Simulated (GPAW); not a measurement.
# Al chain with one Cl atom in line: one junction, four ways to compute it

The conductance of an Al chain with one Cl atom in line at zero bias, for electrons of each energy, on one geometry (GPAW), by PBE and DZP basis; PBE and SZP basis; PBE and SZ basis; revPBE and DZP basis. SZ, SZP and DZP are atomic-orbital bases of growing size. The atoms stand where they were built, without relaxation. Both spins are treated alike.

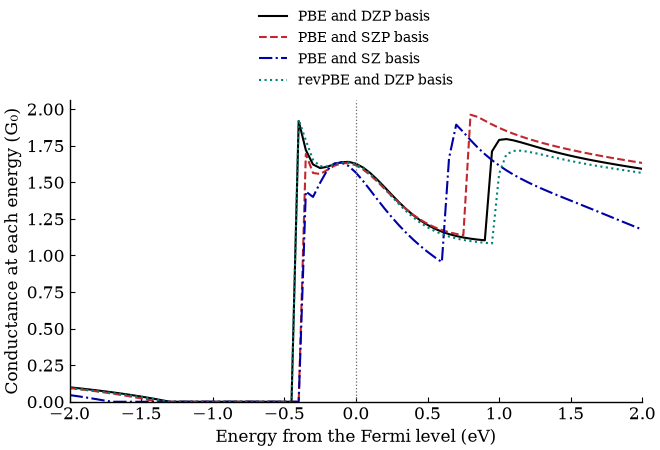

| run | conductance at the Fermi level (G₀ = 2e²/h) |
| --- | --- |
| PBE and DZP basis | 1.63 |
| PBE and SZP basis | 1.62 |
| PBE and SZ basis | 1.57 |
| revPBE and DZP basis | 1.62 |

At the Fermi level the conductances lie within 4 % of each other. The largest difference from the first one anywhere in the window is 1.9 G₀. Peaks and dips narrower than the step between energies can be missed or misdrawn.

Measured cost of this study's runs, whether or not they are used above (GPAW, transmission, Al12Cl, 13 atoms, k-mesh 1×1×3, transverse mesh 1×1), all on 2 threads of Arm Neoverse V2, shared host:

| level | basis | wall time |
| --- | --- | --- |
| PBE, LCAO | dzp | 39 s |
| PBE, LCAO | szp(dzp) | 31 s |
| PBE, LCAO | sz(dzp) | 21 s |
| revPBE, LCAO | dzp | 38 s |
